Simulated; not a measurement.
# Relaxation around As on the Si site in SiC

As on the Si site in SiC, a crystal with space group F4̄3m: neutral, in a supercell of 54 atoms whose total spin moment was set to 1 μB. The atoms were relaxed with r²SCAN.

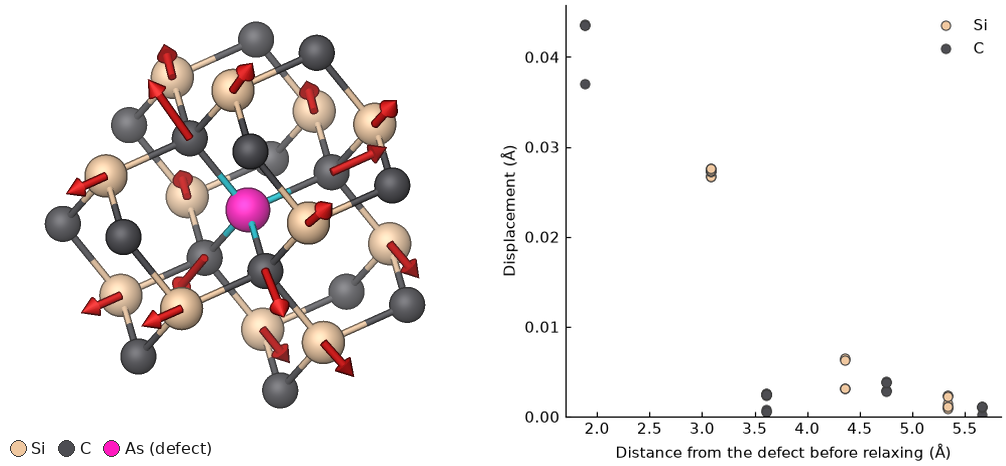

Left: the surroundings of the defect before relaxing, with arrows 34 times as long as the displacements. Right: how far each other atom moves.

The nearest neighbours of the As atom are four C. Their distance from it grows from 1.89 to 1.93 Å on average. The largest displacement of another atom is 0.04 Å; beyond 4.6 Å, half the shortest distance between a defect and its periodic image, no atom moves by more than 0.01 Å.

The run (relaxation of atoms, r2SCAN, spin-polarised, Si26AsC27, 54 atoms, k-mesh 2×2×2, cutoff 500 eV) took 4.5 min on 4 threads of Arm Neoverse V2, shared host.
